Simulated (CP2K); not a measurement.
# GFN2-xTB run of C4H6 (cyclobutene)

Aim: the vertical ionisation energy of C4H6 (cyclobutene) at GFN2-xTB, from 2 runs. 

The calculation is run with CP2K 2026.2.

4 further runs of the same task are left out: 4 set aside as unsound or not needed.

### 1 The molecule

C4H6 has 10 atoms, charge 0, and is taken as a singlet. SMILES: `C1=CCC1`. Geometry: relaxed at PBE0-D4/def2-TZVP.

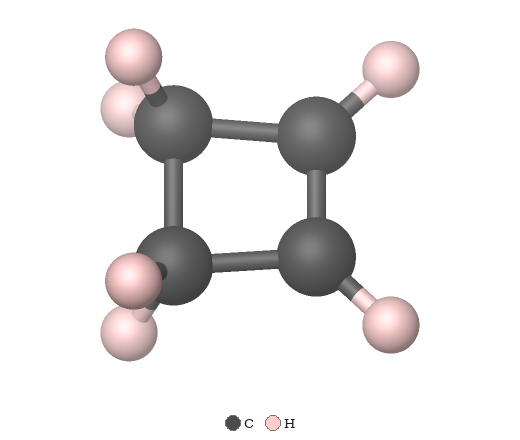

The structure, seen from a chosen angle (carbon dark grey, hydrogen pink).

### 2 A single-point energy at GFN2-xTB

Contents of calc.inp:

```
&GLOBAL
    PROJECT calc
    RUN_TYPE ENERGY
    PRINT_LEVEL MEDIUM
&END GLOBAL

&FORCE_EVAL
    METHOD Quickstep
    &DFT
        CHARGE 0
        MULTIPLICITY 1
        &QS
            METHOD XTB
            EPS_DEFAULT 1.0E-10
            &XTB
                GFN_TYPE TBLITE
                &TBLITE
                    METHOD GFN2
                &END TBLITE
                CHECK_ATOMIC_CHARGES F
            &END XTB
        &END QS
        &POISSON
            PERIODIC NONE
            POISSON_SOLVER ANALYTIC
        &END POISSON
        &SCF
            SCF_GUESS ATOMIC
            EPS_SCF 1.0E-07
            MAX_SCF 150
            ADDED_MOS 4
            &DIAGONALIZATION
                ALGORITHM STANDARD
            &END DIAGONALIZATION
            &MIXING
                METHOD DIRECT_P_MIXING
                ALPHA 0.4
            &END MIXING
        &END SCF
        &PRINT
            &MOMENTS
                PERIODIC F
                REFERENCE COM
                MAX_MOMENT 1
            &END MOMENTS
            &MO ON
                ENERGIES T
                OCCUPATION_NUMBERS T
                NDIGITS 6
                &EACH
                    QS_SCF 0
                &END EACH
                ADD_LAST NUMERIC
            &END MO
            &HIRSHFELD OFF
            &END HIRSHFELD
        &END PRINT
    &END DFT
    &SUBSYS
        &CELL
            ABC [angstrom] 13.9 13.8 12.7
            PERIODIC NONE
        &END CELL
        &COORD
            C     -0.330000     1.010500    -0.386400
            C     -1.095000     0.121800     0.249600
            C      0.015700    -0.884200     0.415100
            C      0.909300     0.154000    -0.327900
            H     -0.516400     1.994800    -0.800900
            H     -2.137500     0.111500     0.547000
            H     -0.118800    -1.833400    -0.110700
            H      0.317500    -1.095900     1.444600
            H      1.737300     0.553600     0.264000
            H      1.301000    -0.184000    -1.291300
        &END COORD
        &TOPOLOGY
            &CENTER_COORDINATES
            &END CENTER_COORDINATES
        &END TOPOLOGY
    &END SUBSYS
&END FORCE_EVAL
```

Launch:

```
$ OMP_NUM_THREADS=1 cp2k.psmp calc.inp > calc.out
```

Log:

```text
CP2K| version string:                                       CP2K version 2026.2
[...]
 GLOBAL| Method name                                                        CP2K
[...]
 GLOBAL| Run type                                                         ENERGY
[...]
                             - Atoms:                                         10
[...]
                             - Spherical basis functions:                     22
[...]
 Number of electrons:                                                         22
[...]
  *** SCF run converged in    10 steps ***
[...]
  Fermi energy:                                                -0.23545193849628
[...]
 TB_DIPOLE| Moment [Debye]          0.28355044      -0.22473696       0.02702117
 TB_DIPOLE| Derivative [a.u.]       0.00000000       0.00000000       0.00000000
[...]
 ENERGY| Total FORCE_EVAL ( QS ) energy [hartree]            -11.557631410876192
[...]
```

Wall time 0.22 s (1 thread of Arm Neoverse V2, shared host).

### 3 The doublet cation at the same level

Contents of run.inp:

```
&GLOBAL
    PROJECT run
    RUN_TYPE ENERGY
    PRINT_LEVEL MEDIUM
&END

&FORCE_EVAL
    METHOD QS
    &DFT
        CHARGE 1
        MULTIPLICITY 2
        SPIN_POLARIZED T
        # Quickstep
        &QS
            METHOD XTB
            EPS_DEFAULT 1.0E-10
            &XTB
                GFN_TYPE TBLITE
                &TBLITE
                    METHOD GFN2
                &END
                CHECK_ATOMIC_CHARGES F
            &END
        &END
        &POISSON
            PERIODIC NONE
            POISSON_SOLVER ANALYTIC
        &END
        &SCF
            SCF_GUESS ATOMIC
            EPS_SCF 1.0E-07
            MAX_SCF 150
            ADDED_MOS 4
            &DIAGONALIZATION
                ALGORITHM STANDARD
            &END
            &MIXING
                METHOD DIRECT_P_MIXING
                ALPHA 0.4
            &END
            &SMEAR ON
                METHOD FERMI_DIRAC
                ELECTRONIC_TEMPERATURE [K] 300
                FIXED_MAGNETIC_MOMENT 1.0
            &END
        &END
        &PRINT
            &MOMENTS
                PERIODIC F
                REFERENCE COM
                MAX_MOMENT 1
            &END
            &MO ON
                ENERGIES T
                OCCUPATION_NUMBERS T
                NDIGITS 6
                &EACH
                    QS_SCF 0
                &END
                ADD_LAST NUMERIC
            &END
            &HIRSHFELD OFF
            &END
        &END
    &END
    # atoms, cell and kinds
    &SUBSYS
        # vacuum box
        &CELL
            ABC 13.9 13.8 12.7
            PERIODIC NONE
        &END
        &COORD
            C     -0.330000     1.010500    -0.386400
            C     -1.095000     0.121800     0.249600
            C      0.015700    -0.884200     0.415100
            C      0.909300     0.154000    -0.327900
            H     -0.516400     1.994800    -0.800900
            H     -2.137500     0.111500     0.547000
            H     -0.118800    -1.833400    -0.110700
            H      0.317500    -1.095900     1.444600
            H      1.737300     0.553600     0.264000
            H      1.301000    -0.184000    -1.291300
        &END
        &TOPOLOGY
            &CENTER_COORDINATES
            &END
        &END
    &END
&END
```

Launch:

```
$ OMP_NUM_THREADS=1 cp2k.psmp -i run.inp -o run.out
```

Log:

```text
CP2K| version string:                                       CP2K version 2026.2
[...]
 GLOBAL| Method name                                                        CP2K
[...]
 GLOBAL| Run type                                                         ENERGY
[...]
                             - Atoms:                                         10
[...]
                             - Spherical basis functions:                     22
[...]
 Number of electrons:                                                         11
[...]
  *** SCF run converged in    17 steps ***
[...]
  Fermi energy:                                                -0.58778277532713
[...]
 TB_DIPOLE| Moment [Debye]          0.41328280      -0.32732568       0.03925447
 TB_DIPOLE| Derivative [a.u.]       0.00000000       0.00000000       0.00000000
[...]
 ENERGY| Total FORCE_EVAL ( QS ) energy [hartree]            -11.035609452600687
[...]
```

It took 0.26 s on 1 thread of Arm Neoverse V2, shared host.

### 4 What came out

Level: GFN2-xTB.

| quantity | value |
| --- | --- |
| singlet C4H6: total energy | -11.55763 Eh |
| singlet C4H6: dipole moment (from atomic charges alone) | 0.36 D |
| singlet C4H6: HOMO energy | -10.62 eV |
| singlet C4H6: LUMO energy | -5.51 eV |
| singlet C4H6: HOMO–LUMO gap | 5.11 eV |
| doublet cation: total energy | -11.03561 Eh |
| doublet cation: HOMO energy (highest over α and β) | -18.07 eV |
| doublet cation: LUMO energy (lowest over α and β) | -17.71 eV |
| vertical ionisation energy (to the doublet cation) | 14.205 eV |

Removing an electron at fixed nuclei costs 14.20 eV (1371 kJ/mol). No empirical shift is applied, and without it xTB methods put this difference several eV too high. The dipole (singlet C4H6) comes from point charges on the atoms alone, without atomic dipoles, so it is partial.
